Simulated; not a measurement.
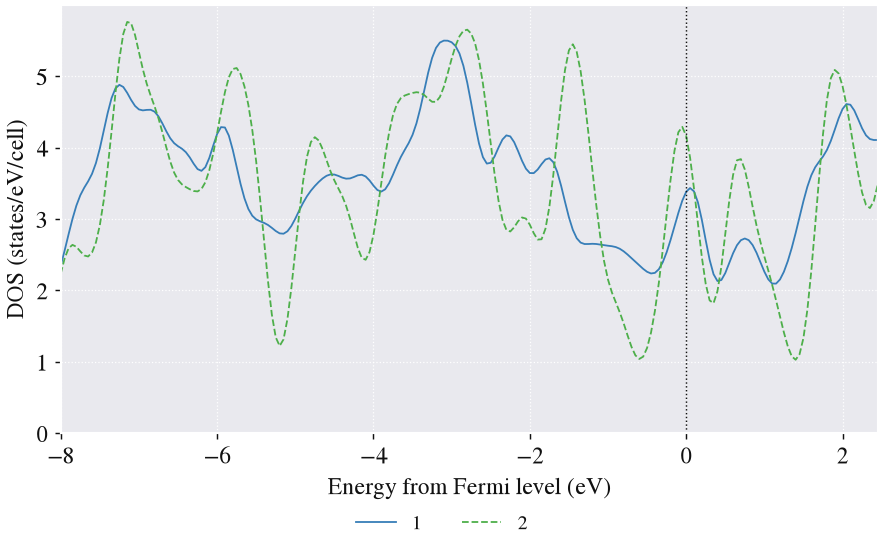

Densities of states of two runs on Re₃Pt, space group Pm-3m (No. 221), 4 atoms in the cell, each from its own Fermi level, built from the levels of each run's k mesh with Gaussians 0.4 eV wide, which blur the band edges.

Input of the base run:

```
crystal:
  lattice:
    - [3.77302052, 0.0, 0.0]
    - [0.0, 3.77302052, 0.0]
    - [0.0, 0.0, 3.77302052]
  atoms:
    - { symbol: Pt, position: [0.0, 0.0, 0.0] }
    - { symbol: Re, position: [0.0, 0.5, 0.5] }
    - { symbol: Re, position: [0.5, 0.0, 0.5] }
    - { symbol: Re, position: [0.5, 0.5, 0.0] }
  symmetry: { tolerance: 0.0003 }
kpoints:
  mp_grid: { grid: [5, 5, 5], shift: [0, 0, 0] }
magnetization:
  spin_polarized: false
scf:
  occupations: { method: fermi_dirac, width: 0.0154 }
hamiltonian:
  pseudopotentials: { kind: paw }
  xc: pbesol
basis:
  ecutwfc: 420
output:
  forces: true
  stress: true
  eigenvalues: true
```

Launched with:
```bash
dft run input.yaml --threads 1 --pin off --max-ram 2560MiB --backend cpu --events-out ev --progress --plain --runs-dir out
```

The second run changes kpoints.mp_grid.grid from [5, 5, 5] to [8, 8, 8] and crystal.symmetry from { tolerance: 0.0003 } to { detect: false }.

### Which curve is the changed run?

Curve 1. Both runs have no gap on their mesh. The finer mesh has more levels, so its curve is smoother. The free energy falls by 16.3 meV an atom.

On the base run: The structure was built from a prototype or by substitution, so it need not be a known phase. Spin-orbit coupling is left out, which matters for Pt and Re.

Run times: of two timed runs behind this (inputs of 4 atoms), the shorter took 1.3 s of wall time and the longer 31 s, on one thread of Intel Xeon Platinum 8375C (Ice Lake). The hosts were shared, so the times are rough. The program was a development build.
